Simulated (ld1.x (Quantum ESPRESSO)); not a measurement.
# Sc: pseudopotential generation

Scandium (Sc, Z = 21), core [Ne], reference valence 3s2 3p6 3d1 4s1 4p1, valence charge 11. Level asked for: PAW potential, PBE, scalar-relativistic, made with ld1.x (Quantum ESPRESSO) 7.5.

Input file:
```
 &input
   title='Sc', zed=21., rel=1, dft='PBE', iswitch=3,
   config='[Ar] 3d1 4s1 4p1',
   nld=3, rlderiv=1.70, eminld=-6.0, emaxld=5.0, deld=0.02
 /
 &inputp
   pseudotype=3, lpaw=.true., tm=.true., lloc=-1, rcloc=1.12,
   nlcc=.true.,
   which_augfun='PSQ', rmatch_augfun=1.16,
   file_pseudopw='Sc.UPF', file_wfcaegen='ae.wfc', file_wfcncgen='nc.wfc', file_beta='beta', file_chi='chi', file_wfcusgen='us.wfc'
 /
6
3S  1  0   2.00   0.00  1.18  1.54  0.0
4S  2  0   1.00   0.00  1.18  1.54  0.0
3P  2  1   6.00   0.00  1.34  1.50  0.0
4P  3  1   1.00   0.00  1.34  1.50  0.0
3D  3  2   1.00   0.00  1.12  1.46  0.0
3D  3  2   0.00   0.20  1.12  1.46  0.0
 &test
   configts(1)='3s2 3p6 3d1 4s1 4p1'
 /
```

Hardware: 1 CPU thread, shared host.

Command:
```bash
ld1.x < Sc.in > Sc.out
```

The program's output:
```
     Program LD1 v.7.5
     --------------------------- All-electron run ----------------------------

     Sc
     scalar relativistic calculation

     atomic number is 21.00
     dft =PBE   lsd =0 sic =0 latt =0  beta=0.20 tr2=1.0E-14
     Exchange-correlation= PBE
                           (   1   4   3   4   0   0   0)
     mesh =1173 r(mesh) = 100.03074 a.u. xmin = -7.00 dx = 0.01250
     1 Ry =  13.60569312 eV, c = 137.03599908

     n l     nl                  e(Ry)          e(Ha)          e(eV)
     1 0     1S 1( 2.00)      -323.2901      -161.6451     -4398.5859
     2 0     2S 1( 2.00)       -34.9561       -17.4781      -475.6026
     2 1     2P 1( 6.00)       -28.6303       -14.3152      -389.5352
     3 0     3S 1( 2.00)        -4.1399        -2.0700       -56.3269
     3 1     3P 1( 6.00)        -2.5656        -1.2828       -34.9064
     3 2     3D 1( 1.00)        -0.3209        -0.1604        -4.3655
     4 0     4S 1( 1.00)        -0.3582        -0.1791        -4.8730
     4 1     4P 1( 1.00)        -0.1494        -0.0747        -2.0321

     final scf error:  2.1E-15 reached in  26 iterations

     Etot =   -1527.910635 Ry,    -763.955318 Ha,  -20788.283225 eV

     Ekin =    1539.518945 Ry,     769.759473 Ha,   20946.222327 eV
     Encl =   -3627.770966 Ry,   -1813.885483 Ha,  -49358.338481 eV
     Eh   =     638.017106 Ry,     319.008553 Ha,    8680.664951 eV
     Exc  =     -77.675721 Ry,     -38.837860 Ha,   -1056.832022 eV

     normalization and overlap integrals

     s(1S/1S) =  1.000000  <r> =   0.0730  <r2> =    0.0072  r(max) =   0.0476
     s(2S/2S) =  1.000000  <r> =   0.3435  <r2> =    0.1396  r(max) =   0.2845
     s(2P/2P) =  1.000000  <r> =   0.3077  <r2> =    0.1170  r(max) =   0.2329
     s(3S/3S) =  1.000000  <r> =   1.0746  <r2> =    1.3321  r(max) =   0.9213
     s(3P/3P) =  1.000000  <r> =   1.1673  <r2> =    1.6059  r(max) =   0.9685
     s(3D/3D) =  1.000000  <r> =   1.7921  <r2> =    4.3561  r(max) =   1.0974
     s(4S/4S) =  1.000000  <r> =   3.6494  <r2> =   15.2902  r(max) =   3.0587
     s(4P/4P) =  1.000000  <r> =   4.8523  <r2> =   27.4111  r(max) =   3.9768

     ------------------------ End of All-electron run ------------------------

     --------------------- Generating PAW atomic setup --------------------

      Generating local potential from pseudized AE potential:
      Matching radius rcloc =   1.1200

      Local pseudo, rcloc= 1.111 Estimated cut-off energy=    19.73 Ry

      Computing core charge for nlcc:

       r > 0.56 : true rho core
       r < 0.56 : rho core = a sin(br)/r    a=  18.87  b=   4.78

      Integrated core pseudo-charge :   2.89
      Wfc-us  3S rcutus= 1.538  Estimated cut-off energy=    22.06 Ry
      Wfc-us  4S rcutus= 1.538  Estimated cut-off energy=    42.46 Ry
      Wfc-us  3P rcutus= 1.500  Estimated cut-off energy=    35.98 Ry
      Wfc-us  4P rcutus= 1.500  Estimated cut-off energy=    54.05 Ry
      Wfc-us  3D rcutus= 1.463  Estimated cut-off energy=    52.67 Ry
      Wfc-us  3D rcutus= 1.463  Estimated cut-off energy=    54.52 Ry

     Required augmentation: PSQ   radius:    1.160000

     Q pseudized with Bessel functions
     Expected ecutrho=     325.3774 due to l1=  1   l2=  2

 %%%%%%%%%%%%%%%%%%%%%%%%%%%%%%%%%%%%%%%%%%%%%%%%%%%%%%%%%%%%%%%%%%%%%%%%%%%%%%
     Error in routine new_paw_hamiltonian (1):
     negative rho
 %%%%%%%%%%%%%%%%%%%%%%%%%%%%%%%%%%%%%%%%%%%%%%%%%%%%%%%%%%%%%%%%%%%%%%%%%%%%%%

     stopping ...
```

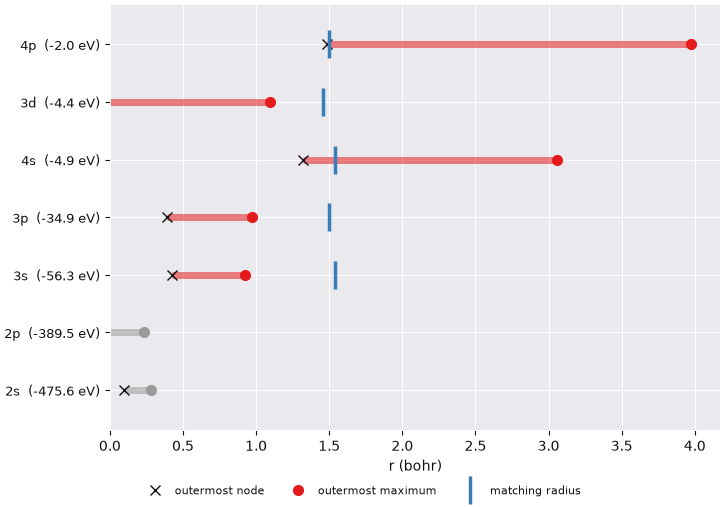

Fig. 1: Outer shells of the all-electron reference atom: each bar runs from the outermost node (or the nucleus) to the outermost maximum of u(r); the tick is the radius chosen for the pseudo-wave. Shells without a tick have no pseudo-wave of their own. Levels, nodes and maxima are from ld1.x, scalar-relativistic.

- Radii against the shells: 3s: 1.54 bohr, outside the maximum; 3p: 1.50 bohr, outside the maximum; 4s: 1.54 bohr, between node and maximum; 3d: 1.46 bohr, outside the maximum; 4p: 1.50 bohr, between node and maximum.

Outcome:

| quantity | value |
| --- | --- |
| outcome | ended with an error |

Diagnosis:

The generator stopped with the message “new_paw_hamiltonian: negative rho”. In words: the spherical valence density built from the smooth waves and the augmentation charge turned negative at some radius.

Timing: the run behind this lasted 0.12 s of wall time on one thread (processor not recorded).
